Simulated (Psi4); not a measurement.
**doublet [MgF2]+ at 4 levels**

Wanted: a comparison of 4 runs (UHF/STO-3G, UHF/3-21G, UB3LYP/6-31G*) of doublet [MgF2]+. 

The results are computed with Psi4 1.11.

## Step 1: The molecule

[MgF2]+ has 3 atoms, charge +1, and is taken as a doublet. As SMILES of the parent species, `[F][Mg][F]`. The coordinates come from a PBE0-D4/def2-TZVP relaxation. That shape belongs to the parent species and isn't relaxed for this state.

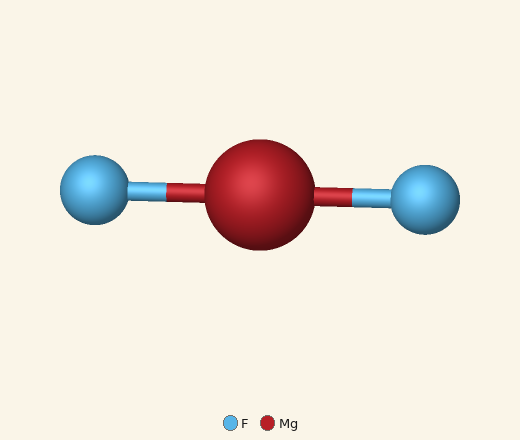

Viewed from a chosen angle; fluorine blue, magnesium red.

## Step 2: Energy and gradient at UHF/STO-3G (run 1)

Contents of job.py:

```python
import psi4

psi4.set_memory(1600000000)
psi4.set_num_threads(1)
psi4.core.set_output_file('output.dat', False)

geom = psi4.geometry("""
1 2
F     -2.67358452     1.38857076    -1.32432007
Mg    -0.00680301    -0.04081808    -0.00831479
F      2.65978952    -1.47020692     1.30750151
units bohr
symmetry c1
""")

psi4.set_options({
    'basis': 'STO-3G',
    'reference': 'uhf',
    'puream': True,
    'e_convergence': 1e-09,
    'd_convergence': 1e-08,
    'scf_type': 'pk',
    'maxiter': 100,
})

e_tot, wfn = psi4.gradient("hf", return_wfn=True)
psi4.oeprop(wfn, "QUADRUPOLE", "MAYER_INDICES", "MULLIKEN_CHARGES")
print('gradient / Eh bohr^-1')
print(e_tot.np.round(6))
print(f'energy = {wfn.energy():.10f} Eh')
```

Command:

```
$ python job.py
```

output.dat:

```text
[...]
  Running in c1 symmetry.
[...]
  Nuclear repulsion =   77.741575537541564
[...]
  Multiplicity = 2
[...]
  Nalpha       = 15
  Nbeta        = 14
[...]
    Number of basis functions: 19
[...]
   @UHF iter   1:  -392.93097506752446   -1.60306e+00   1.23305e-02 ADIIS/DIIS
[...]
   @UHF iter  13:  -392.99084811092814   -3.41061e-13   4.45057e-09 DIIS
[...]
   @S^2 Observed:                8.006102930E-01
[...]
    Orbital Energies [Eh]
    ---------------------
    Alpha Occupied:
       1A    -48.910569     2A    -26.214590     3A    -26.214196
       4A     -4.013669     5A     -2.460186     6A     -2.453858
       7A     -2.450698     8A     -1.750937     9A     -1.744348
      10A     -0.826060    11A     -0.816924    12A     -0.784941
      13A     -0.768422    14A     -0.767310    15A     -0.756170
    Alpha Virtual:
      16A      0.063807    17A      0.220036    18A      0.220496
      19A      0.588581
    Beta Occupied:
[...]
  @UHF Final Energy:  -392.99084811092814
   => Energetics <=
    Nuclear Repulsion Energy =             77.7415755375415642
    One-Electron Energy =                -701.2253990304105855
    Two-Electron Energy =                 230.4929753819409370
    Total Energy =                       -392.9908481109281411
  UHF NO Occupations:
  HONO-2 :   13  A 1.9990638
  HONO-1 :   14  A 1.9756840
[...]
  -Total Gradient:
     Atom            X                  Y                   Z
    ------   -----------------  -----------------  -----------------
       1       -0.000000060559    -0.000000109070    -0.026742892041
       2        0.000000842189     0.000001081230     0.000096107418
       3       -0.000000781630    -0.000000972160     0.026646784623
[...]
 Multipole Moments:
 ------------------------------------------------------------------------------------
     Multipole            Electronic (a.u.)      Nuclear  (a.u.)        Total (a.u.)
 ------------------------------------------------------------------------------------
 L = 1.  Multiply by 2.5417464519 to convert [e a0] to [Debye]
 Dipole X            :          0.0000310            0.0000175            0.0000484
 Dipole Y            :          0.0000381            0.0000209            0.0000590
 Dipole Z            :          0.0005253            0.0000446            0.0005699
 Magnitude           :                                                    0.0005750
 L = 2.  Multiply by 1.3450342976 to convert [e a0^2] to [Debye ang]
 Quadrupole XX       :         -8.3308902            0.0000001           -8.3308901
 Quadrupole XY       :         -0.1541398            0.0000001           -0.1541397
[...]
  Mulliken Charges: (a.u.)
   Center  Symbol    Alpha    Beta     Spin     Total
       1     F     4.84746  4.26041  0.58705 -0.10786
       2    MG     5.30505  5.47933 -0.17428  1.21562
       3     F     4.84749  4.26026  0.58723 -0.10776
   Total alpha = 15.00000, Total beta = 14.00000, Total charge =  1.00000
  Mayer Bond Indices:
  Total Bond Index:
  Irrep: 1 Size: 3 x 3
[...]
```

On the terminal:

```text
gradient / Eh bohr^-1
[[-0.0000e+00 -0.0000e+00 -2.6743e-02]
 [ 1.0000e-06  1.0000e-06  9.6000e-05]
 [-1.0000e-06 -1.0000e-06  2.6647e-02]]
energy = -392.9908481109 Eh
```

Run time: 2.2 s. Hardware: 1 thread of Intel Xeon Platinum 8259CL at 2.50GHz (Skylake/Cascade Lake), shared host; peak memory 0.18 GiB.

## Step 3: Energy and forces at UHF/3-21G (run 2)

Contents of f2mg.xyz:

```xyz
3
F2Mg
F     -1.414800     0.734800    -0.700800
Mg    -0.003600    -0.021600    -0.004400
F      1.407500    -0.778000     0.691900
```

Contents of job.py:

```python
import psi4

psi4.set_memory(1600000000)
psi4.set_num_threads(1)
psi4.set_output_file('run.log', False)

with open('f2mg.xyz') as f:
    atoms = ''.join(f.readlines()[2:])
molecule = psi4.geometry('1 2\n' + atoms + 'symmetry c1')

psi4.set_options({
    'basis': '3-21G',
    'reference': 'uhf',
    'puream': True,
    'e_convergence': 1e-09,
    'd_convergence': 1e-08,
    'scf_type': 'pk',
    'maxiter': 100,
})

result, w = psi4.gradient("hf", molecule=molecule, return_wfn=True)
psi4.oeprop(w, "LOWDIN_CHARGES", "MULLIKEN_CHARGES", "QUADRUPOLE", title="HF")
print('gradient / Eh bohr^-1')
print(result.np.round(6))
print(f'energy = {w.energy():.10f} Eh')
```

Command:

```
$ python job.py
```

run.log:

```text
[...]
  Running in c1 symmetry.
[...]
  Nuclear repulsion =   77.741575511207913
[...]
  Multiplicity = 2
[...]
  Nalpha       = 15
  Nbeta        = 14
[...]
    Number of basis functions: 31
[...]
   @UHF iter   1:  -395.90687738452084   -8.65671e-01   7.79336e-03 DIIS/ADIIS
[...]
   @UHF iter  13:  -395.95095130560992   -6.25278e-13   7.67915e-09 DIIS
[...]
   @S^2 Observed:                8.490299892E-01
[...]
    Orbital Energies [Eh]
    ---------------------
    Alpha Occupied:
       1A    -48.999006     2A    -26.480052     3A    -26.479177
       4A     -4.073099     5A     -2.591251     6A     -2.585963
       7A     -2.584650     8A     -1.866903     9A     -1.860188
      10A     -0.995417    11A     -0.990050    12A     -0.958131
      13A     -0.944231    14A     -0.936319    15A     -0.929103
    Alpha Virtual:
      16A     -0.185607    17A     -0.123528    18A     -0.122458
      19A     -0.026359    20A      0.086897    21A      0.087369
      22A      0.088154    23A      0.302203    24A      1.860398
      25A      1.907956    26A      1.945113    27A      1.991969
[...]
  @UHF Final Energy:  -395.95095130560992
   => Energetics <=
    Nuclear Repulsion Energy =             77.7415755112079125
    One-Electron Energy =                -702.6782140162376891
    Two-Electron Energy =                 228.9856871994198855
    Total Energy =                       -395.9509513056099195
  UHF NO Occupations:
  HONO-2 :   13  A 1.9995210
  HONO-1 :   14  A 1.9502646
[...]
  -Total Gradient:
     Atom            X                  Y                   Z
    ------   -----------------  -----------------  -----------------
       1        0.000000013608    -0.000000005227     0.024658564849
       2       -0.000000696681    -0.000000790933     0.000083481867
       3        0.000000683074     0.000000796160    -0.024742046715
[...]
 Multipole Moments:
 ------------------------------------------------------------------------------------
     Multipole            Electronic (a.u.)      Nuclear  (a.u.)        Total (a.u.)
 ------------------------------------------------------------------------------------
 L = 1.  Multiply by 2.5417464519 to convert [e a0] to [Debye]
 Dipole X            :          0.0000378            0.0000175            0.0000553
 Dipole Y            :          0.0000454            0.0000209            0.0000663
 Dipole Z            :          0.0006228            0.0000446            0.0006674
 Magnitude           :                                                    0.0006729
 L = 2.  Multiply by 1.3450342976 to convert [e a0^2] to [Debye ang]
 Quadrupole XX       :         -9.7526404            0.0000001           -9.7526404
 Quadrupole XY       :          0.0533419            0.0000001            0.0533420
[...]
  Mulliken Charges: (a.u.)
   Center  Symbol    Alpha    Beta     Spin     Total
       1     F     4.91000  4.29315  0.61684 -0.20315
       2    MG     5.17997  5.41385 -0.23388  1.40617
       3     F     4.91003  4.29300  0.61703 -0.20303
   Total alpha = 15.00000, Total beta = 14.00000, Total charge =  1.00000
  Lowdin Charges: (a.u.)
   Center  Symbol    Alpha    Beta     Spin     Total
       1     F     4.82909  4.21573  0.61336 -0.04482
       2    MG     5.34180  5.56871 -0.22691  1.08949
       3     F     4.82911  4.21556  0.61355 -0.04467
[...]
```

Standard output:

```text
gradient / Eh bohr^-1
[[ 0.0000e+00 -0.0000e+00  2.4659e-02]
 [-1.0000e-06 -1.0000e-06  8.3000e-05]
 [ 1.0000e-06  1.0000e-06 -2.4742e-02]]
energy = -395.9509513056 Eh
```

Wall time 2.7 s (1 thread of Intel Xeon Platinum 8259CL at 2.50GHz (Skylake/Cascade Lake), shared host); peak memory 0.18 GiB.

Run 3 isn't shown in full; the table further down has it.

## Step 4: A single-point energy at UB3LYP/6-31G(d) (Cartesian functions) (run 4)

Contents of calc.in:

```
memory 1600 MB

molecule {
  1 2
  F     -1.414800     0.734800    -0.700800
  Mg    -0.003600    -0.021600    -0.004400
  F      1.407500    -0.778000     0.691900
  symmetry c1
}

set globals {
  basis 6-31G*
  reference uks
  puream false
  e_convergence 1e-09
  d_convergence 1e-08
  scf_type pk
  dft_radial_points 99
  dft_spherical_points 590
  maxiter 100
}

energy_value = energy("b3lyp")
print_variables()
```

Command:

```
$ psi4 -i calc.in -o calc.out -n 1
```

calc.out:

```text
[...]
  Running in c1 symmetry.
[...]
  Nuclear repulsion =   77.741575511207913
[...]
  Multiplicity = 2
[...]
  Nalpha       = 15
  Nbeta        = 14
[...]
    Number of basis functions: 49
[...]
   @UKS iter   1:  -399.38943442997413   -3.58709e-01   6.94918e-03 DIIS/ADIIS
[...]
   @UKS iter  13:  -399.43174523967076   -1.02318e-11   9.13914e-10 DIIS
[...]
   @S^2 Observed:                7.570739997E-01
[...]
    Orbital Energies [Eh]
    ---------------------
    Alpha Occupied:
       1A    -47.148611     2A    -24.995005     3A    -24.994965
       4A     -3.436500     5A     -2.182234     6A     -2.181710
       7A     -2.180252     8A     -1.444044     9A     -1.438330
      10A     -0.733498    11A     -0.732835    12A     -0.724325
      13A     -0.707715    14A     -0.689789    15A     -0.688727
    Alpha Virtual:
      16A     -0.307832    17A     -0.213298    18A     -0.207737
      19A     -0.127400    20A     -0.049212    21A     -0.025735
      22A     -0.023354    23A      0.043694    24A      0.043735
      25A      0.106248    26A      0.107953    27A      0.118155
[...]
  @UKS Final Energy:  -399.43174523967076
   => Energetics <=
    Nuclear Repulsion Energy =             77.7415755112079125
    One-Electron Energy =                -705.3315788746285762
    Two-Electron Energy =                 258.1897513219097391
    DFT Exchange-Correlation Energy =     -30.0314931981598328
    Empirical Dispersion Energy =           0.0000000000000000
    VV10 Nonlocal Energy =                  0.0000000000000000
    Total Energy =                       -399.4317452396707608
[...]
 Multipole Moments:
 ------------------------------------------------------------------------------------
     Multipole            Electronic (a.u.)      Nuclear  (a.u.)        Total (a.u.)
 ------------------------------------------------------------------------------------
 L = 1.  Multiply by 2.5417464519 to convert [e a0] to [Debye]
 Dipole X            :          0.0000361            0.0000175            0.0000535
 Dipole Y            :          0.0000435            0.0000209            0.0000643
 Dipole Z            :         -0.0002629            0.0000446           -0.0002183
 Magnitude           :                                                    0.0002338
[...]
```

It took 9.9 s on 1 thread of Intel Xeon Platinum 8259CL at 2.50GHz (Skylake/Cascade Lake), shared host; peak memory 0.42 GiB.

## Step 5: Overview of the runs

```
run                                level         integration grid      task  energy (Eh)  HOMO energy (eV)  LUMO energy (eV)   ⟨S²⟩  wall time
  1                           UHF/STO-3G                        –  gradient  -392.990848            -10.67             -5.29  0.801      2.2 s
  2                            UHF/3-21G                        –  gradient  -395.950951            -15.56            -10.15  0.849      2.7 s
  3  UB3LYP/6-31G* (spherical functions)  99 radial × 590 angular  gradient  -399.427796            -16.59            -15.69  0.757       12 s
  4  UB3LYP/6-31G* (Cartesian functions)  99 radial × 590 angular    energy  -399.431745            -16.58            -15.68  0.757      9.9 s
```

## Step 6: Results

```
                                 quantity          value
                      run 4: total energy  -399.43175 Eh
run 4: HOMO energy (highest over α and β)      -16.58 eV
 run 4: LUMO energy (lowest over α and β)      -15.68 eV
                              run 4: ⟨S²⟩          0.757
```

What this shows: In run 1 the basis is minimal, so the values are rough. All runs together took 27 s, the longest 12 s.
